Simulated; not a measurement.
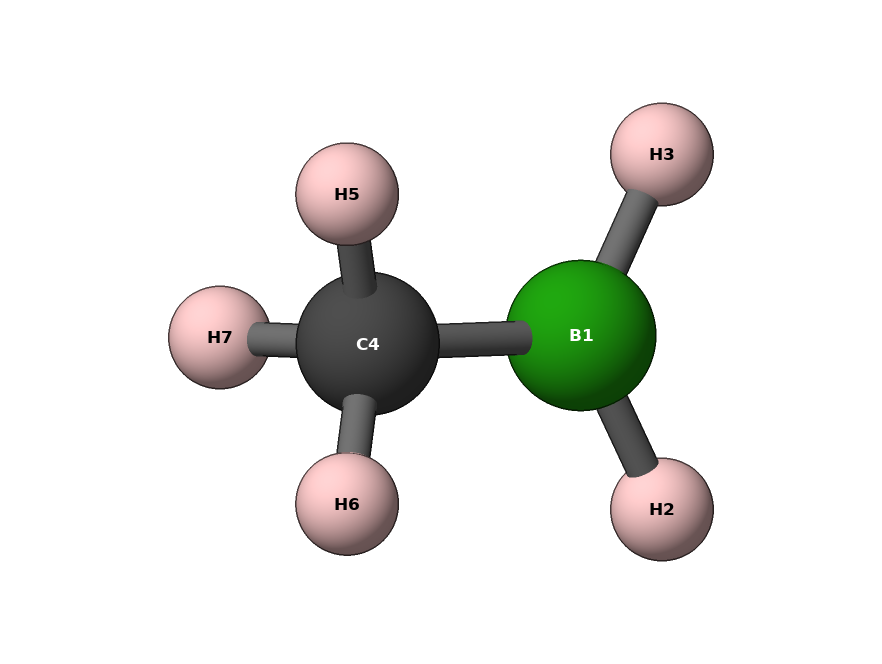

The questions are on Mulliken charges. Computed geometry: PBE0-D4/def2-TZVP optimisation. Method: RKS PBE0-D4/def2-TZVP.

> Which atom carries the highest charge (most positive or least negative)?

H7 (0.15 e).

> And the lowest?

C4 (−0.42 e).

List the Mulliken charges.

```
atom  value (e)
  B1      −0.03
  H2       0.01
  H3       0.01
  C4      −0.42
  H5       0.14
  H6       0.14
  H7       0.15
```

Mulliken values depend strongly on the basis set and can even reverse the polarity of a bond.

Run time: the PBE0-D4/def2-TZVP vibrational analysis behind this (7 atoms in its input) took 25 s on 2 threads of Arm Neoverse V1. The host was shared, and the program was a development build.
